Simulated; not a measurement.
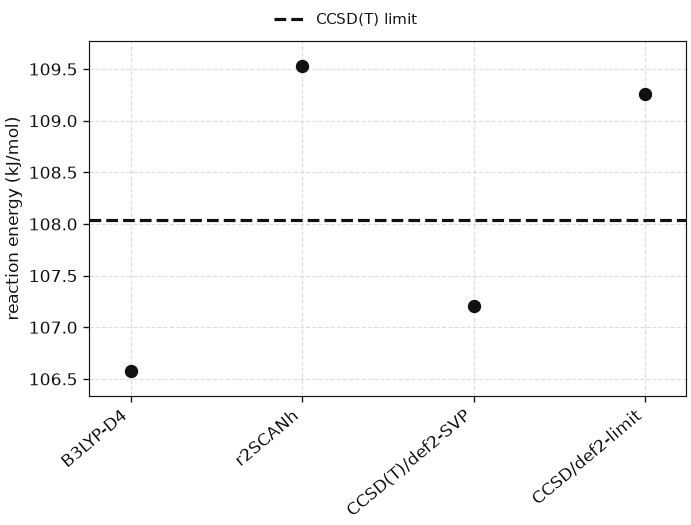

Electronic reaction energy of Si₂H₃Cl₂F (F[Si]([SiH3])(Cl)Cl) + SiH₄ ([SiH4]) → Si₃H₆ClF (F[Si]([SiH3])([SiH3])Cl) + HCl (Cl) (SMILES in brackets) at several levels (functionals in def2-TZVPP unless a basis is named), isolated molecules at PBE0-D4 triple-zeta geometries, minima by their frequencies, no zero-point or thermal terms. The line is frozen-core CCSD(T) at the basis limit (MP2 extrapolated from triple and quadruple zeta, plus CCSD(T) less MP2 in a smaller set). No dispersion term is added to r2SCANh. The distance of CCSD(T)/def2-SVP to the limit includes basis error.

What range do the values span, the line included?

Answer. From 106.6 kJ/mol (B3LYP-D4) to 109.5 kJ/mol (r2SCANh).

Give the values.

Answer.
```
           level  kJ/mol  less CCSD(T) limit
        B3LYP-D4   106.6                −1.5
         r2SCANh   109.5                 1.5
CCSD(T)/def2-SVP   107.2                −0.8
 CCSD/def2-limit   109.3                 1.2
   CCSD(T) limit   108.0                 0.0
```
